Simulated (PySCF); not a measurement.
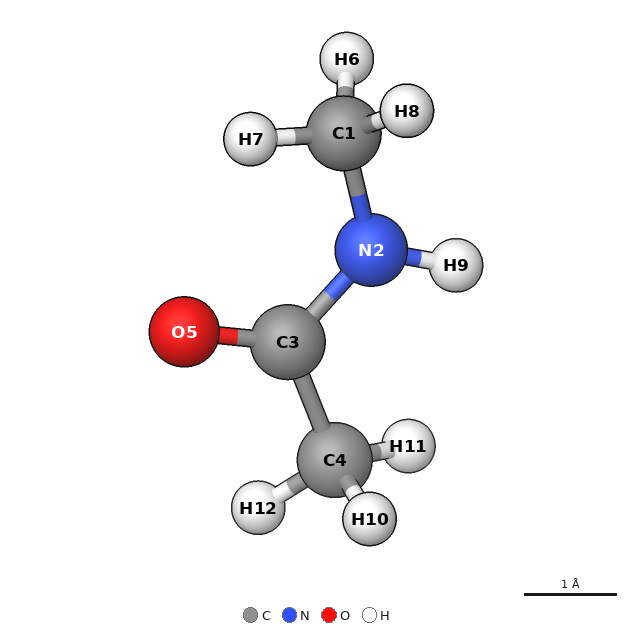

The geometry was computed by an optimisation with PBE0-D3(BJ)/def2-SVP. No frequency run is at hand to confirm it as a minimum.

**Describe the coordination of atom 4.**

C4 has 4 neighbours (C3 at 1.51, H10 at 1.10, H11 at 1.10, H12 at 1.10 Å); the arrangement is tetrahedral.

**What is the geometry at C1?**

C1 has 4 neighbours (N2 at 1.44, H6 at 1.10, H7 at 1.10, H8 at 1.10 Å); the arrangement is tetrahedral.

**How are the neighbours of atom 2 arranged?**

N2 has 3 neighbours (C1 at 1.44, C3 at 1.36, H9 at 1.01 Å); the arrangement is trigonal planar.

**Describe the coordination of atom 3.**

C3 has 3 neighbours (N2 at 1.36, C4 at 1.51, O5 at 1.22 Å); the arrangement is trigonal planar.

**What is the dihedral angle C1–N2–C3–C4?**

177° in size, that is anti.

The PBE0-D3(BJ)/def2-SVP geometry optimisation behind this (12 atoms in its input) took 72 s on one thread of Arm Neoverse V1, with a peak memory of 0.41 GiB. The host was shared with other jobs.
